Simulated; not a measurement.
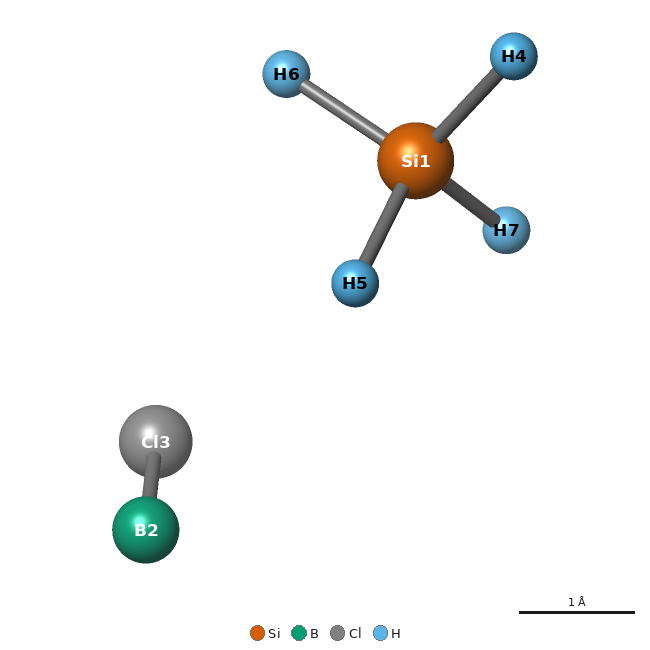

The geometry was computed by an optimisation with PBE0-D4/def2-TZVP. No frequency run is at hand to confirm it as a minimum.

Estimate the angles H4–Si1–H5, H4–Si1–H6, H4–Si1–H7, H5–Si1–H6, H5–Si1–H7, H6–Si1–H7.

```
    angle  degrees
H4–Si1–H5    109.9
H4–Si1–H6    109.6
H4–Si1–H7    109.6
H5–Si1–H6    109.3
H5–Si1–H7    109.3
H6–Si1–H7    109.2
```

Time and hardware: the PBE0-D4/def2-TZVP run behind this (7 atoms in its input) took 38 s on 2 threads of Intel Xeon Platinum 8375C. The host was shared with other jobs. The program was a development build.
